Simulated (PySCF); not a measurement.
Input file:

```
{"job": {"xc": "WP04", "basis": "pcSseg-1", "solvent": "chloroform", "kind": "nmr", "pop": true}, "charge": 0, "multiplicity": 1}
N     -2.040098     0.648692    -0.198451
C     -0.757166     0.197819    -0.078129
C      0.348468     1.055604     0.021067
C      1.634294     0.531249     0.094730
C      1.802524    -0.850308     0.069265
N      0.762221    -1.678124    -0.018626
C     -0.442304    -1.183212    -0.087494
Cl    -1.777717    -2.312746    -0.187191
H     -2.775607    -0.030173    -0.050272
H     -2.239850     1.596715     0.086316
H      0.186503     2.136995     0.035239
H      2.498683     1.194340     0.171274
H      2.795660    -1.306363     0.124546
```

Launched as:

```sh
OMP_NUM_THREADS=1 python ens_run.py task.json out
```

Geometry: PBE0-D3(BJ)/def2-SVP.

Computed with PySCF 2.14.0, WP04/pcSseg-1, SCF density, in a chloroform solvent model, non-relativistic.

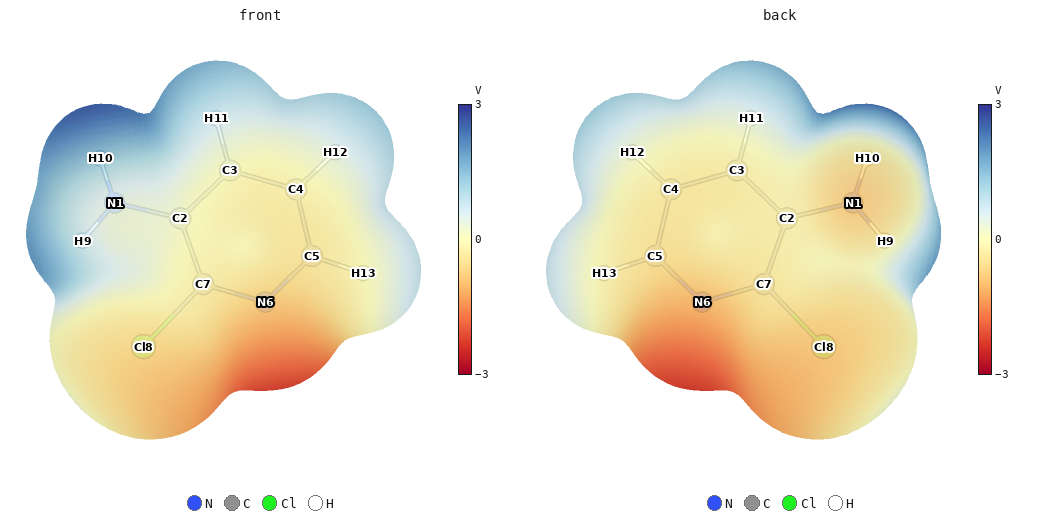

C5H5ClN2. The molecular electrostatic potential painted on the density surface at 0.002 e/bohr³, seen from the front and from behind; red is negative and blue positive.

Question: Describe the electrostatic potential map.

Answer: The most negative region (about −2.2 V) lies over N6, the most positive (about +2.6 V) over H10. Cl8 shows a σ-hole: about +0.2 V at the tip opposite its bond, against about −0.3 V on its flanks. N6 is a likely acceptor of a hydrogen bond.

Cost: the WP04/pcSseg-1 NMR shielding run behind this (13 atoms in its input) took 70 s on one thread of Intel Xeon at 2.5 GHz, with a peak memory of 0.99 GiB. The host was shared, so the time is rough.
